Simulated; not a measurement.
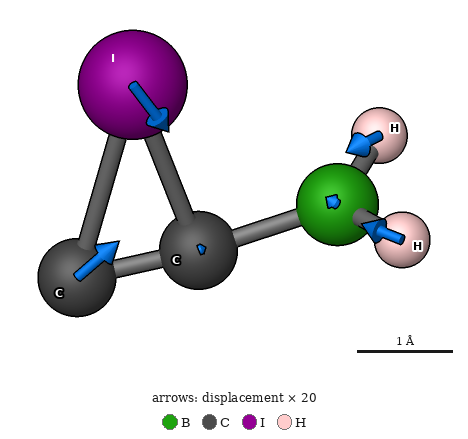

This is a relaxation of C$_{2}$H$_{2}$BI. The starting structure is drawn; blue arrows show the displacements, 20 times their true length. The two geometries are superimposed by the best rigid fit.

The picture is a ball-and-stick view, seen at a tilt.



The calculation used RKS PBE0-D4/def2-TZVP.

Input
```yaml
crystal:
  periodic: [false, false, false]
  atoms:
    - {symbol: B, position_ang: [0.652557, 0.606982, 0.112588]}
    - {symbol: C, position_ang: [0.020335, -0.795114, 0.245690]}
    - {symbol: C, position_ang: [-0.636133, -1.928649, 0.287899]}
    - {symbol: I, position_ang: [-1.805602, -0.110778, -0.778183]}
    - {symbol: H, position_ang: [1.319799, 0.861953, -0.868621]}
    - {symbol: H, position_ang: [0.480690, 1.417653, 0.999316]}
basis:
  gaussian: {orbitals: def2-TZVP}
hamiltonian: {xc: pbe0, dispersion: d4}
relax: {f_tol: 0.005, max_steps: 200}
```

Run as
```bash
dft run in.yaml --threads 2 --pin off --events-out ev --progress --plain --max-ram 4352MiB
```

### What happened in the run?

I4 moves most after the best rigid fit: 0.037 Å. By element the largest moves are I 0.037 Å, C 0.032 Å, H 0.027 Å, B 0.008 Å. Among the contacts that change: C3–I4 2.410 → 2.358 Å, C2–I4 2.202 → 2.167 Å, B1–H5 1.214 → 1.192 Å, C2–C3 1.311 → 1.289 Å. Over 7 geometry steps the energy falls by 0.039 eV. The largest force component goes from 1.2 to 0.00097 eV/Å.

Timing: the PBE0-D4/def2-TZVP run behind this (6 atoms in its input) took 28 s of wall time on 2 threads of Arm Neoverse V2. The host was shared with other jobs. The program was a development build.
